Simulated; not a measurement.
# Band gap in an electric field: 2H-WSe₂ bilayer, 3R (AB)

Runs of 2H-WSe₂ bilayer, 3R (AB), by PBE; each point is a run of its own. Spin–orbit coupling is left out.

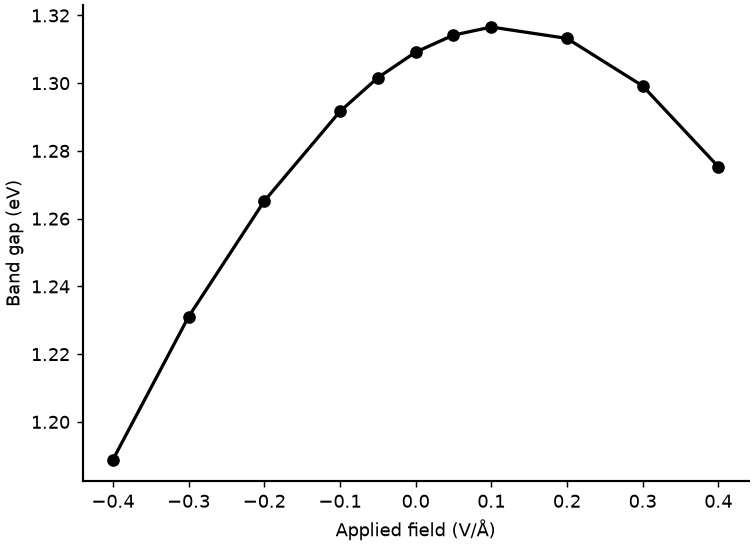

Without a field the gap is 1.31 eV; at -0.4 V/Å it is 1.19 eV.

Unless a measurement is named, the values are calculated.

Wall times in the study that this comes from, which may hold more runs than are used here (PBE-D3(BJ), WSe2, 6 atoms, k-mesh 18×18×1, cutoff 420 eV), all on 4 threads of Arm Neoverse V1, shared host:

| run | runs | wall time |
| --- | --- | --- |
| SCF, bands and DOS | 1 | 33 s |
| SCF and bands | 10 | 33 to 36 s each |
